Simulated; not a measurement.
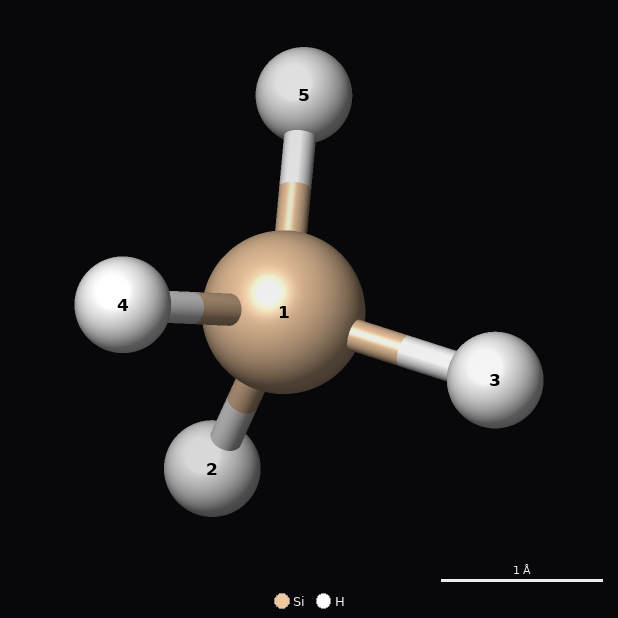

Numbered structure. The computed structure is the end point of a PBE0-D4/def2-TZVP optimisation. No frequency run is at hand to confirm it as a minimum.

Which atoms are bonded, and how long are the bonds?

| bond | length (Å) |
| --- | --- |
| Si1–H2 | 1.485 |
| Si1–H3 | 1.485 |
| Si1–H4 | 1.485 |
| Si1–H5 | 1.485 |

Time and hardware: the PBE0-D4/def2-TZVP relaxation behind this (5 atoms in its input) took 3.5 s of wall time on 2 threads of Arm Neoverse N1. The host was shared, so the time is rough. The program was a development build.
